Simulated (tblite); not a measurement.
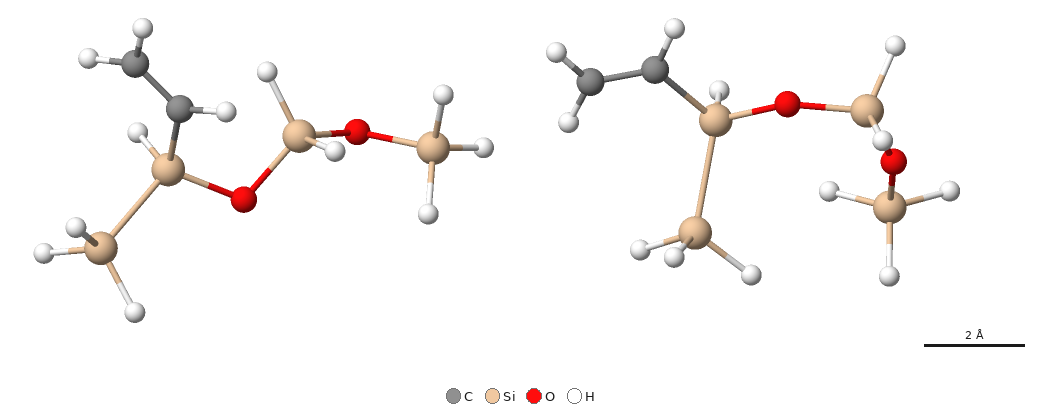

Two geometries of C2H12O2Si4, drawn at one scale. One is the start of a relaxation, the other its converged end. The picture is a ball-and-stick view, seen at a tilt.

All numbers below come from GFN2-xTB geometry optimisation, gas phase in tblite 0.8.0. 

### Which one is relaxed?

The right one is the relaxed one. Over 233 geometry steps the energy falls by 43.1 kcal/mol. An H atom moves most after the best rigid fit: 3.63 Å. Largest moves by element: H 3.63 Å, O 2.48 Å, Si 1.84 Å, C 1.37 Å. Some distances before and after: Si–Si 2.728 → 3.149 Å, Si–Si 2.762 → 3.166 Å, O–Si 1.733 → 1.617 Å, O–Si 1.712 → 1.611 Å. Bond angles that change, for instance: Si–O–Si 105.9° → 156.7°, Si–O–Si 106.4° → 151.9°, H–Si–H 105.6° → 118.1°. Among other motions, groups turn about O–Si by about 165°, O–Si by about 145°, O–Si by about 135°.

Timing: the GFN2-xTB geometry optimisation behind this (20 atoms in its input) took 2.4 s of wall time on one thread of Arm Neoverse V2, with a peak memory of 0.18 GiB. The host was shared with other jobs, which can slow a run.
